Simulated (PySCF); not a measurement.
# C3H8O2Si (SMILES C1CO[SiH2]OC1): what the fields show

The calculation's input:

```
{"job": {"kind": "nmr", "xc": "PBE0", "basis": "pcSseg-1"}, "charge": 0, "multiplicity": 1}
C     -1.077394     0.066915    -0.622076
C     -0.191679     1.289729    -0.418248
O      1.181660     0.967594    -0.491782
Si     1.748931    -0.326490     0.388238
O      0.532730    -1.462573     0.377882
C     -0.809785    -1.025298     0.406015
H     -0.900475    -0.339694    -1.631936
H     -2.136611     0.368454    -0.569064
H     -0.400013     2.046514    -1.191169
H     -0.422589     1.758906     0.560213
H      2.044813     0.096326     1.791446
H      2.950868    -0.885537    -0.274006
H     -1.070799    -0.656131     1.419095
H     -1.450997    -1.899666     0.211063
```

Launched as:

```sh
OMP_NUM_THREADS=1 python probes_run.py task.json out
```

Geometry: PBE0-D3(BJ)/def2-SVP.

Method: PySCF 2.14.0, PBE0/pcSseg-1, SCF density, gas phase, non-relativistic.

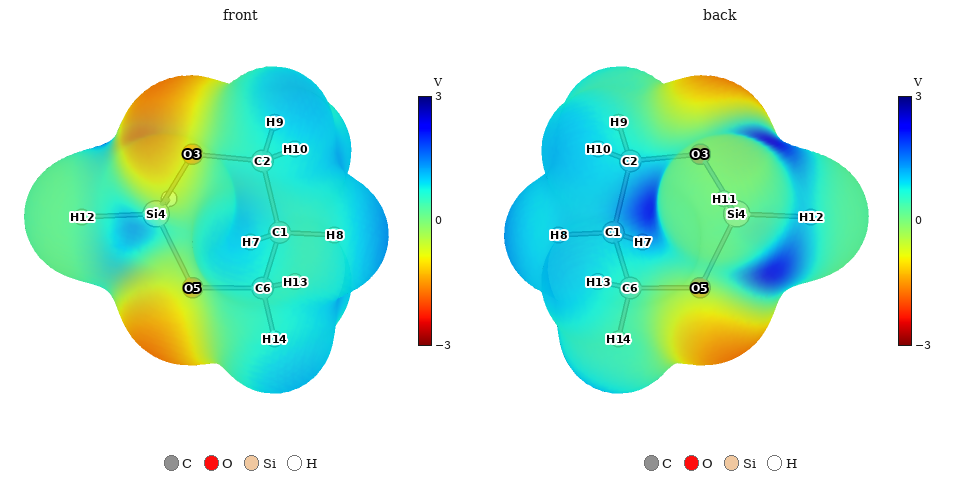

Figure 1. The molecular electrostatic potential painted on the density surface at 0.004 e/bohr³, seen from the front and from behind; the colour scale runs from red (negative) to blue (positive).

Describe the electrostatic potential map.

The most negative region (about −1.6 V) lies over O3 and O5, the most positive (about +2.2 V) over Si4.

What dipole moment does the calculation give?

Its dipole moment is 1.99 D.

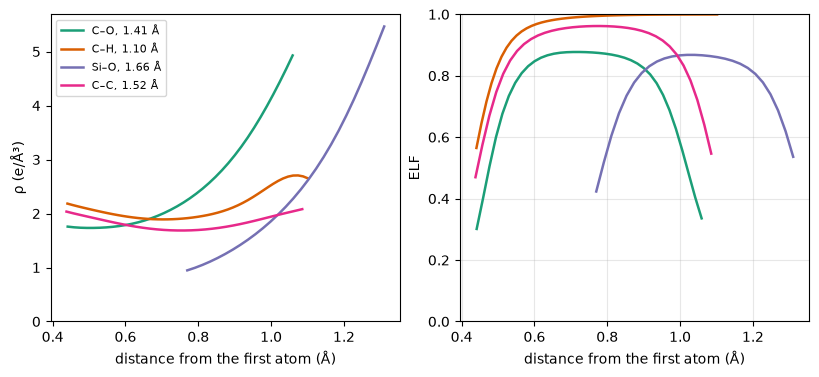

Figure 2. Total electron density and electron localisation function along straight lines between neighbouring atoms. The curves leave out the atomic cores.

What can be read from the curves?

C–O (1.41 Å): ρ at the midpoint is about 2 e/Å³, with its minimum of 1.7 e/Å³ about 0.5 Å from C; the ELF peaks at about 0.90 between the atoms (a polar covalent bond).
C–H (1.10 Å): the density is about 2 e/Å³ at the midpoint; the ELF climbs to about 1 towards the hydrogen, as it does in any bond to H (an ordinary covalent bond to hydrogen).
Si–O (1.66 Å): the density is about 1.1 e/Å³ at the midpoint; the ELF peaks at about 0.85 between the atoms; a shared but strongly polarised pair.
C–C (1.52 Å): ρ is about 1.7 e/Å³ halfway; the ELF peaks at about 0.95 between the atoms: a covalent bond.

The PBE0/pcSseg-1 NMR shielding run behind this (14 atoms in its input) needed 13 s on one thread of AMD EPYC 9R45, with a peak memory of 0.86 GiB. The host was shared with other jobs.
